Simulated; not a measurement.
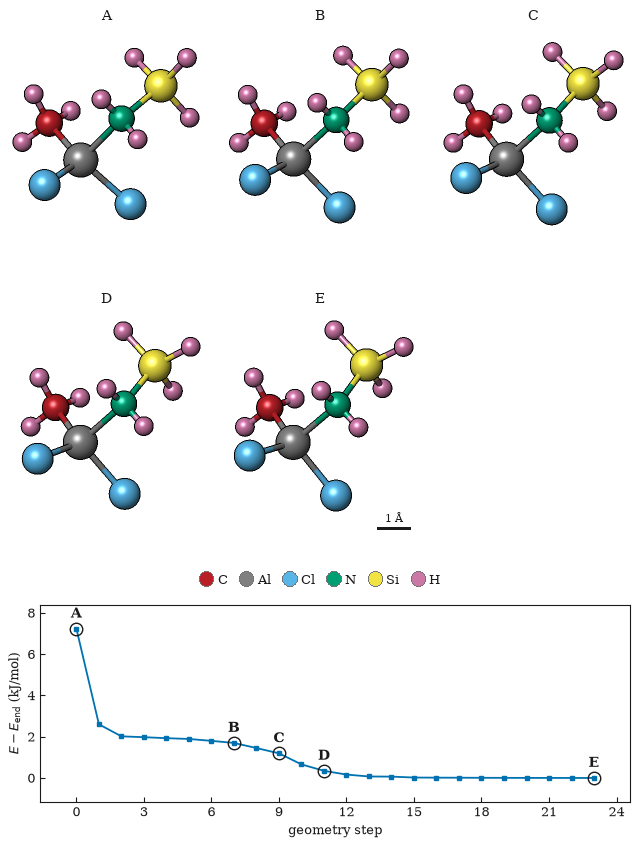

Frames of a relaxation of CH8AlCl2NSi, marked on the history of the run. The picture is a ball-and-stick view, seen from a free direction.

The start comes from PBE-D4/def2-SVP.

Method: RKS PBE0-D4/def2-TZVP. Set-up: force threshold 0.005 eV/Å; at most 150 steps.

What happens along the run?

Over 23 geometry steps the energy falls by 7.24 kJ/mol. Largest force component: 0.57 eV/Å at the start, 0.0043 eV/Å at the end. The forces were under the threshold at step 17 (counted from 0), but the run went on from there. The atom that moves furthest after the best rigid fit is an H atom (0.87 Å). By element the largest moves are H 0.87 Å, Cl 0.50 Å, Si 0.25 Å, C 0.25 Å, N 0.14 Å, Al 0.11 Å. Some distances before and after: N–Si 1.827 → 1.794 Å, Al–N 2.063 → 2.032 Å, Al–Cl 2.156 → 2.137 Å, H–Si 1.495 → 1.477 Å. Among other motions, groups turn about Al–N by about 25°. From step 0 to 7: Cl and H atoms move most (0.20 Å), energy −5.54 kJ/mol. From step 7 to 9: an H atom moves most (0.23 Å), energy −0.50 kJ/mol. From step 9 to 11: an H atom moves most (0.32 Å), energy −0.85 kJ/mol. From step 11 to 23: an H atom moves most (0.14 Å), energy −0.35 kJ/mol.

```json
{"step": "0", "E − E(0), kJ/mol": "0.00", "largest force component, eV/Å": "0.5681"}
{"step": "1", "E − E(0), kJ/mol": "-4.64", "largest force component, eV/Å": "0.1646"}
{"step": "2", "E − E(0), kJ/mol": "-5.22", "largest force component, eV/Å": "0.0594"}
{"step": "3", "E − E(0), kJ/mol": "-5.26", "largest force component, eV/Å": "0.0130"}
{"step": "4", "E − E(0), kJ/mol": "-5.31", "largest force component, eV/Å": "0.0241"}
{"step": "5", "E − E(0), kJ/mol": "-5.35", "largest force component, eV/Å": "0.0354"}
{"step": "6", "E − E(0), kJ/mol": "-5.44", "largest force component, eV/Å": "0.1065"}
{"step": "7", "E − E(0), kJ/mol": "-5.54", "largest force component, eV/Å": "0.1019"}
{"step": "8", "E − E(0), kJ/mol": "-5.79", "largest force component, eV/Å": "0.1874"}
{"step": "9", "E − E(0), kJ/mol": "-6.04", "largest force component, eV/Å": "0.1627"}
{"step": "10", "E − E(0), kJ/mol": "-6.58", "largest force component, eV/Å": "0.0924"}
{"step": "11", "E − E(0), kJ/mol": "-6.89", "largest force component, eV/Å": "0.1252"}
{"step": "12", "E − E(0), kJ/mol": "-7.07", "largest force component, eV/Å": "0.0922"}
{"step": "13", "E − E(0), kJ/mol": "-7.16", "largest force component, eV/Å": "0.0331"}
{"step": "14", "E − E(0), kJ/mol": "-7.17", "largest force component, eV/Å": "0.0423"}
{"step": "15", "E − E(0), kJ/mol": "-7.22", "largest force component, eV/Å": "0.0117"}
{"step": "16", "E − E(0), kJ/mol": "-7.22", "largest force component, eV/Å": "0.0063"}
{"step": "17", "E − E(0), kJ/mol": "-7.22", "largest force component, eV/Å": "0.0029"}
{"step": "18", "E − E(0), kJ/mol": "-7.23", "largest force component, eV/Å": "0.0059"}
{"step": "19", "E − E(0), kJ/mol": "-7.23", "largest force component, eV/Å": "0.0131"}
{"step": "20", "E − E(0), kJ/mol": "-7.23", "largest force component, eV/Å": "0.0090"}
{"step": "21", "E − E(0), kJ/mol": "-7.23", "largest force component, eV/Å": "0.0070"}
{"step": "22", "E − E(0), kJ/mol": "-7.24", "largest force component, eV/Å": "0.0062"}
{"step": "23", "E − E(0), kJ/mol": "-7.24", "largest force component, eV/Å": "0.0043"}
```

Run time: the PBE0-D4/def2-TZVP relaxation behind this (14 atoms in its input) took 2.4 min of wall time on 4 threads of Arm Neoverse V2. Command: `dft run in.yaml --threads 4 --pin off --events-out ev --progress --plain --max-ram 11315MiB`. The host was shared with other jobs. The program was a development build.
